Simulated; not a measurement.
System: C2HF2 (SMILES F/[C-]=C\F) (charge −1).

```yaml
atoms:
  - { symbol: C, position_ang: [-0.4850, 0.7858, 0.6031] }
  - { symbol: C, position_ang: [0.1259, 0.9894, -0.5777] }
  - { symbol: F, position_ang: [-0.6143, -0.6182, 0.8673] }
  - { symbol: F, position_ang: [0.5984, -0.0052, -1.4790] }
  - { symbol: H, position_ang: [0.3334, 1.9809, -0.9883] }
```

Geometry: r2SCAN-D4/def2-SVPD.

Method: isolated molecule in a Gaussian basis; Kohn-Sham density functional theory, functional PBE0.

Predict the electron density and electron localisation function between the atoms.

C–C (1.35 Å): the density is about 2.3 e/Å³ at the midpoint; the ELF peaks at about 0.95 between the atoms (a multiple bond).
C–F (1.42 Å): ρ is about 1.8 e/Å³ halfway, with its minimum of 1.4 e/Å³ about 0.5 Å from C; the ELF peaks at about 0.80 between the atoms, as expected for a polar covalent bond.
C–H (1.09 Å): the density is about 2 e/Å³ at the midpoint; the ELF climbs to about 1 towards the hydrogen, as it does in any bond to H (a covalent bond by its length).

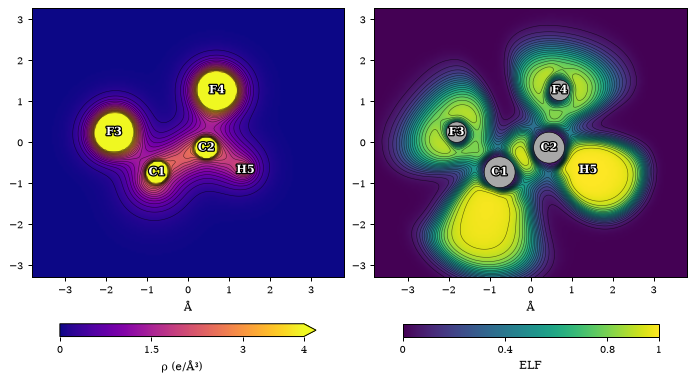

Computed electron density and electron localisation function on the molecular plane, in this order. Grey discs cover the atomic cores in the ELF map. 

The run behind this (5 atoms in its input) took 7.5 s of wall time on one thread of Arm Neoverse N1. Command: `dft run input.yaml --threads 1 --pin off --max-ram 2610MiB --events-out events.jsonl --progress --plain --runs-dir runs`. The host was shared, so the time is rough. The program was a development build.
